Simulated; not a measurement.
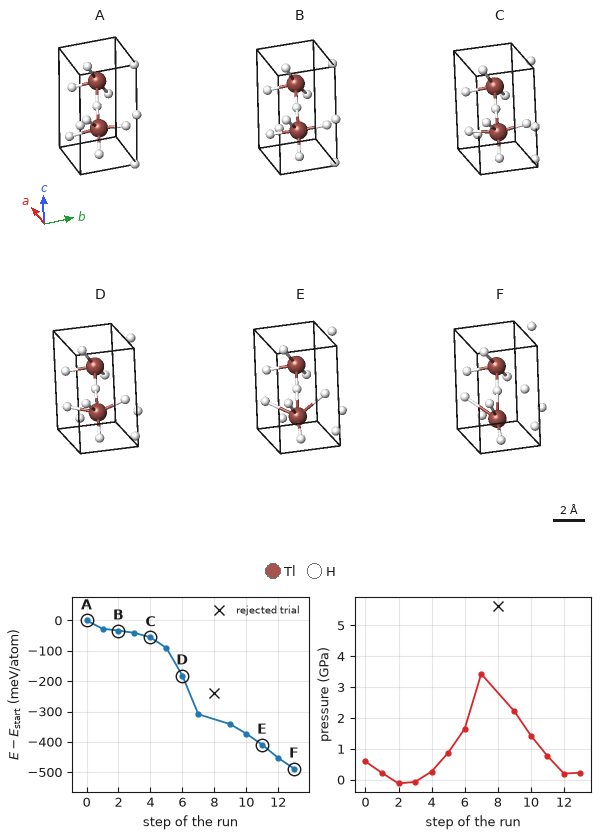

Frames of a relaxation of solid TlH₄ (a generated structure, set up in P1) (coarse preliminary run), marked on the history of the run. Style: ball-and-stick. Shown: the cell of the calculation, from a free direction.

Method: DFT PBE, scalar-relativistic, plane waves, PAW.

The input:
```yaml
crystal:
  lattice:
    - [3.9340918681, -0.0078487067, -0.0751997628]
    - [-0.0078487067, 3.9167895247, -0.0123055759]
    - [-0.1503995256, -0.0246111519, 7.5818324722]
  atoms:
    - { symbol: Tl, position: [0.5292157855, 0.5269122411, 0.2645322758] }
    - { symbol: Tl, position: [0.4918270137, 0.4858113478, 0.753720648] }
    - { symbol: H, position: [1.0233987954, -0.0265465919, -0.0043692307] }
    - { symbol: H, position: [1.0125464725, 0.0065920852, 0.4902025752] }
    - { symbol: H, position: [0.5012114406, 0.5159151009, 0.0118741201] }
    - { symbol: H, position: [0.4800485548, 0.4772955873, 0.5059394589] }
    - { symbol: H, position: [0.4894132552, 0.992038287, 0.2512756912] }
    - { symbol: H, position: [0.493764067, 1.0443108757, 0.7370612524] }
    - { symbol: H, position: [-0.0173070939, 0.4758805053, 0.2289472416] }
    - { symbol: H, position: [-0.0041182908, 0.5017905614, 0.7608159675] }
basis:
  ecutwfc: 420
kpoints:
  mp_grid: { grid: [6, 6, 4] }
hamiltonian:
  xc: pbe
scf:
  occupations: { method: gaussian, width: 0.2 }
  lower_state_search: "off"
output:
  forces: true
  stress: true
  eigenvalues: true
relax:
  adjacent_minimum: "off"
  f_tol: 0.025
  max_steps: 60
  cell: { stress_tol: 0.25 }
```

Command:
```bash
dft run input.yaml --threads 1 --pin off --max-ram 2560MiB --backend cpu --events-out ev --progress --plain --runs-dir out
```

**Describe the path.**

The run was cut off at its time limit before the relaxation converged, so the last structure is only a point on the way. Over 12 accepted moves (13 points after the start) the energy falls by 488 meV per atom. The largest force component goes from 1.7 to 0.58 eV/Å. The pressure goes from 0.60 to 0.23 GPa. The line search rejected the trial step at point 8 of the run, counted from 0. The largest moves relative to the cell, 1.30 Å, are those of H3 and H7. H7 goes along [3 1 2]. By element the largest moves are H 1.30 Å, Tl 0.60 Å. The volume changes by +5.6 %, with a 3.935 → 3.900 Å (−0.9 %), b 3.917 → 4.095 Å (+4.5 %), c 7.583 → 7.825 Å (+3.2 %), α 90.4° → 94.3°, β 92.2° → 96.1°, γ 90.2° → 94.8°. Some distances before and after: H4–H7 2.689 → 0.745 Å, Tl1–H3 3.523 → 1.996 Å, Tl1–H7 1.832 → 2.747 Å, Tl1–H7 (another image) 2.102 → 2.571 Å. New near contacts form: H4–H7 (2.69 → 0.75 Å), Tl1–H3 (3.52 → 2.00 Å). Near contacts open: Tl1–H7 (1.83 → 2.75 Å). Among the angles between lasting bonds that change: H5–Tl1–H9 81.7° → 106.9°, Tl1–H5–Tl2 176.9° → 158.0°, H6–Tl1–H9 105.8° → 90.4°. The space group stays P1 (No. 1). From step 0 to 2: H8 moves most (0.27 Å), volume −1.5 %, energy −33.3 meV per atom. From step 2 to 4: H4 moves most (0.38 Å), volume +0.1 %, energy −22.2 meV per atom. From step 4 to 6: H4 moves most (0.37 Å), volume +0.7 %, energy −126 meV per atom. From step 6 to 11: H7 moves most (0.35 Å), volume +6.0 %, energy −228 meV per atom. From step 11 to 13: H3 moves most (0.34 Å), volume +0.3 %, energy −78.7 meV per atom.

```
step  E − E(0), meV/atom  largest force component, eV/Å  pressure, GPa  volume, Å³/atom      note
   0                0.00                         1.7336           0.60           11.678          
   1              -27.29                         0.3037           0.22           11.436          
   2              -33.34                         0.1193          -0.12           11.503          
   3              -40.92                         0.2674          -0.07           11.516          
   4              -55.55                         0.4786           0.27           11.519          
   5              -90.53                         1.2638           0.88           11.539          
   6             -181.36                         2.8095           1.65           11.596          
   7             -309.01                         1.4762           3.43           11.663          
   8             -239.03                        13.9153           5.64           12.022  rejected
   9             -341.58                         1.3529           2.22           11.905          
  10             -372.69                         0.7652           1.44           12.113          
  11             -409.35                         0.8245           0.77           12.297          
  12             -452.74                         0.7524           0.20           12.411          
  13             -488.10                         0.5845           0.23           12.337
```

Run time: the PBE cell relaxation behind this (10 atoms in its input) was stopped at its time limit after 8.3 min of wall time on one thread of Intel Xeon at 2.7 GHz, with a peak memory of 0.49 GiB. The host was shared with other jobs. The program was a development build.
